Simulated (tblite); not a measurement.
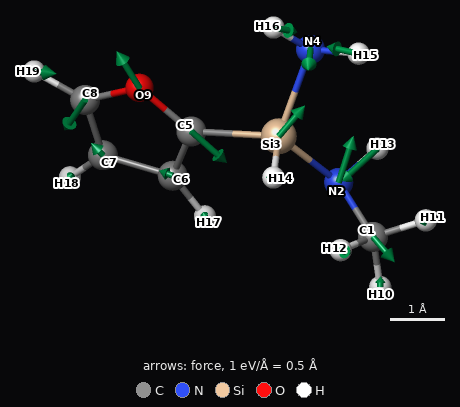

Starting geometry of C$_{5}$H$_{10}$N$_{2}$OSi with the computed forces as green arrows. The picture is a ball-and-stick view, seen at a tilt.

Method: GFN2-xTB geometry optimisation, gas phase in tblite 0.8.0. 

### What follows when this structure is relaxed?

It isn't relaxed: the largest force vector, on H13, is 2.13 eV/Å. The final displacements have little in common with the starting forces (cosine between the two patterns 0.21). The energy falls by 83.2 kJ/mol in 135 geometry steps. The largest move after the best rigid fit is that of H13, 1.19 Å. By element the largest moves are H 1.19 Å, N 0.53 Å, C 0.51 Å, Si 0.37 Å, O 0.13 Å. Among the contacts that change: N2–H13 1.075 → 1.008 Å, Si3–N4 1.795 → 1.730 Å, N2–Si3 1.767 → 1.717 Å, C5–O9 1.307 → 1.354 Å. Among the angles between lasting bonds that change: C1–N2–Si3 107.7° → 122.9°, Si3–C5–C6 122.6° → 133.6°, Si3–N4–H16 107.5° → 118.5°. Among other motions, torsion angles change about C1–N2 by about 25°. The run took 1.8 s on 1 thread of Arm Neoverse N1, with other jobs on the host.
